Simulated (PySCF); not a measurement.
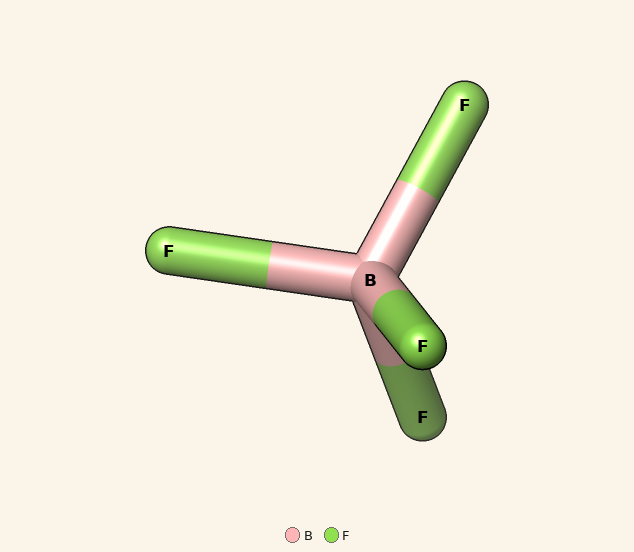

Rendered structure (stick style). Every bond is drawn as one stick, whatever its order.

Charge −1, singlet. The geometry was computed by an optimisation with PBE0/def2-SVPD.

Give the formula.

BF₄⁻, 5 atoms: 1 boron and 4 fluorine.

What is its SMILES?

F[B-](F)(F)F

The run behind this (5 atoms in its input) took 9.6 s (wall time) on 4 threads (processor not recorded).
